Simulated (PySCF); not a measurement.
# BH$_{2}$SeF: excited-state calculation

- system: BH$_{2}$SeF, SMILES FB[SeH]
- method: TDDFT (PBE)/cc-pVTZ, RKS (PySCF 2.14.0)

The geometry comes from this level: PBE0-D4/def2-TZVP.

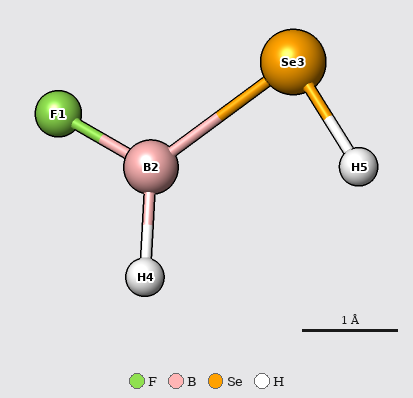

The structure as given in the input (ball-and-stick view, seen at a tilt; atoms are numbered from 1 in the order of the input).

**Input file (job.py)**
```python
from pyscf import gto, dft, tdscf

mol = gto.M(
    atom='mol.xyz',
    basis='cc-pvtz',
    verbose=3,
    max_memory=1860,
)

mf = dft.RKS(mol, xc='pbe')
mf.grids.level = 4
mf.conv_tol = 1e-10
mf.kernel()
if not mf.converged:
    mf = mf.newton().run(mf.mo_coeff, mf.mo_occ)

e_tot = mf.e_tot
print('Final energy', e_tot)

td = tdscf.TDDFT(mf)
td.nstates = 2
td.kernel()
td.analyze()
roots = td.e * 27.211386
osc = td.oscillator_strength()
print('state   eV      nm      f')
for i, (w, f) in enumerate(zip(roots, osc), 1):
    print('%3d %9.4f %8.1f %9.5f' % (i, w, 1239.842 / w, f))
```

**File mol.xyz**
```
5
BFH2Se
F     -0.285900    -1.627200     0.824300
B     -0.277500    -0.532200     0.087000
Se     1.102200     0.780000     0.426200
H     -1.106900    -0.379300    -0.757500
H      0.618000     1.685000    -0.621400
```

Launched with:
```bash
OMP_NUM_THREADS=1 python job.py
```

**Output**
```
converged SCF energy = -2527.10981235881
Final energy -2527.109812358811
Excitation energies (eV)
[5.73805768 5.89738989]

** Singlet excitation energies and oscillator strengths **
state   eV      nm      f
  1    5.7381    216.1   0.11551
  2    5.8974    210.2   0.00227
```

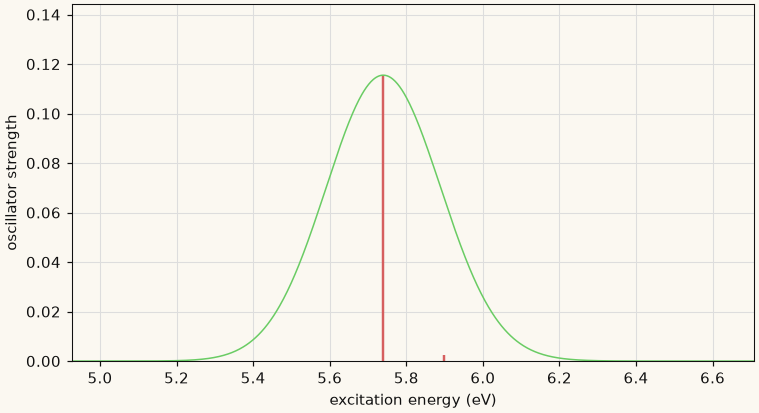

Computed excitations as sticks (degenerate states added up, dark ones marked on the axis), with a Gaussian envelope of 0.35 eV full width at half maximum, scaled to the tallest. Of the 2 states the lowest lies at 5.74 eV (f = 0.116); the strongest line is at 5.74 eV, or 216 nm (f = 0.116).

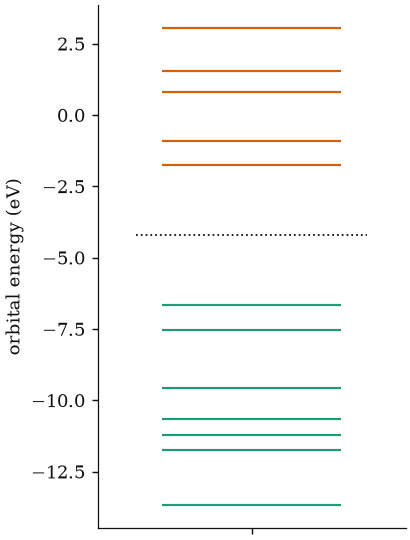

Orbital energies near the frontier; the dotted line parts filled from empty levels, and levels within 0.02 eV of each other stand side by side. Highest filled −6.66 eV, lowest empty −1.75 eV, 4.91 eV apart.

**Results in brief**

```json
{"quantity": "outcome", "value": "converged"}
{"quantity": "total energy", "value": "−2527.109812 hartree"}
{"quantity": "basis functions", "value": "131"}
{"quantity": "HOMO", "value": "−6.66 eV"}
{"quantity": "LUMO", "value": "−1.75 eV"}
{"quantity": "dipole moment", "value": "1.16 D"}
{"quantity": "lowest excitation", "value": "5.74 eV"}
{"quantity": "hardware", "value": "1 thread of Arm Neoverse V2, 24 GiB of memory available, shared host"}
{"quantity": "wall time", "value": "1.7 min"}
{"quantity": "peak memory", "value": "0.9 GiB"}
```
